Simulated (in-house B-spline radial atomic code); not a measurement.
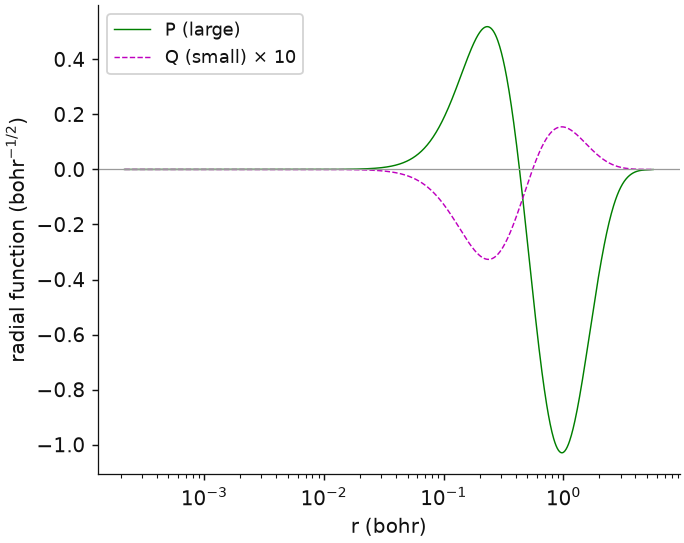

The Np⁸⁺ ion; electrons: [Xe] 4f14 5d10 5f2 6s2 6p3 (open shells shared over both j by 2j + 1). The calculation used an in-house B-spline radial code at this level: Dirac-Hartree-Fock, average of configuration, Fermi nucleus, basis-set limit.

```
Z = 93
electrons = 85.0
configuration = [Xe] 4f14 5d10 5f2 6s2 6p3
hamiltonian = dirac
method = hf
spin_polarised = False
nucleus = fermi
rms_radius = 5.743554869145866
mass_number = 237
atomic_mass = 237.04817164
speed_of_light = 137.035999084
```

The plot shows the large and small radial components of one occupied spinor.

Which spinor (n, l, j) is it?

It is 5f7/2. The spinor has κ = −4: the large component has l = 3 and 1 radial node (r = 0.429 bohr), the small one has l = 4. The small component carries 0.042 % of the norm; ⟨r⟩ = 1.14 bohr and the eigenvalue is −109.4 eV. The nodes of P give n − l − 1 and its extent picks the shell; Q has as many nodes as P for κ < 0 and one more for κ > 0.

Cost: the calculation behind this took 1.6 s (wall time) on one thread (processor not recorded).
